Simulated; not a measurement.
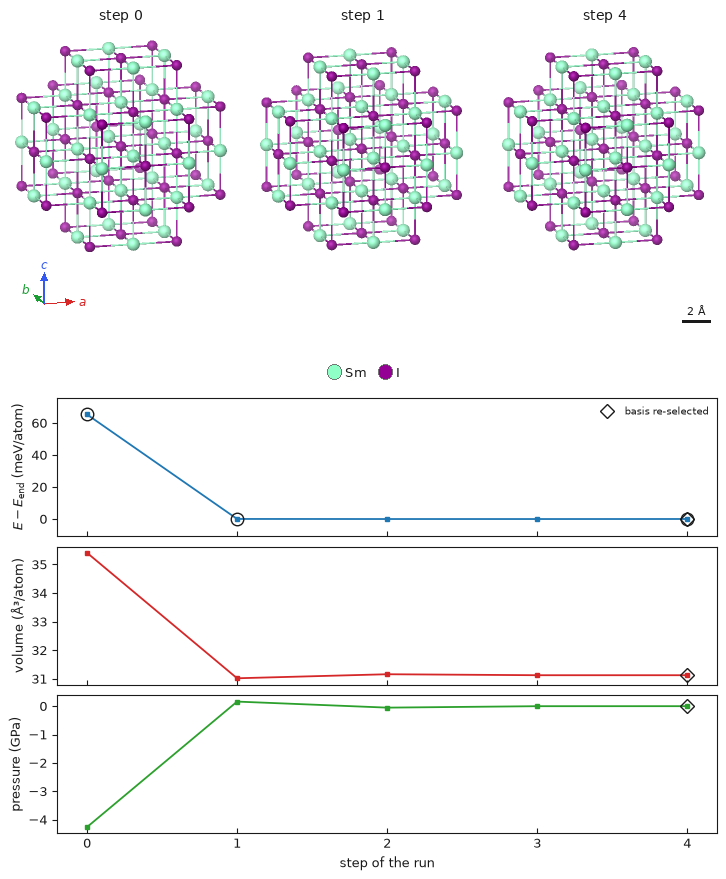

Frames of a relaxation of crystalline SmI (a generated structure, set up in Fm-3m), marked on the history of the run. The picture is a ball-and-stick view of the conventional cell (4 times the calculation's cell), seen slightly off an axis. Lengths and directions refer to the drawn axes.

All numbers below come from an electronic-structure code, DFT PBE, scalar-relativistic, plane waves, PAW; 4f electrons in the core of a trivalent norm-conserving potential. Set-up: plane-wave cutoff 690 eV; k-point mesh 14 × 14 × 14; occupations gaussian; smearing width 0.1 eV; no spin polarisation; cell and atoms relaxed; force threshold 0.01 eV/Å; at most 80 steps.

What happens along the run?

Answer. After 3 accepted moves (4 points after the start) the energy has fallen by 65.3 meV per atom. All forces vanish by symmetry, so only the cell relaxes. The pressure goes from −4.26 to 0.00 GPa. At 1 point the geometry stayed and the basis and grid were re-selected for the new cell (energy shift of less than 0.05 meV per atom at most each time). The atoms keep their places relative to the cell (all moves are under 0.005 Å). The volume changes by −12.1 %, with a = b = c 6.567 → 6.291 Å (−4.2 %). Some distances before and after: I–Sm 3.284 → 3.146 Å. The space group stays Fm-3m (No. 225). The run took 96 s on 1 thread of Arm Neoverse V1 (shared host), peak memory 0.56 GiB. From step 0 to 1: volume −12.4 %, energy −65.3 meV per atom. From step 1 to 4: volume +0.3 %, energy 0.0 meV per atom.
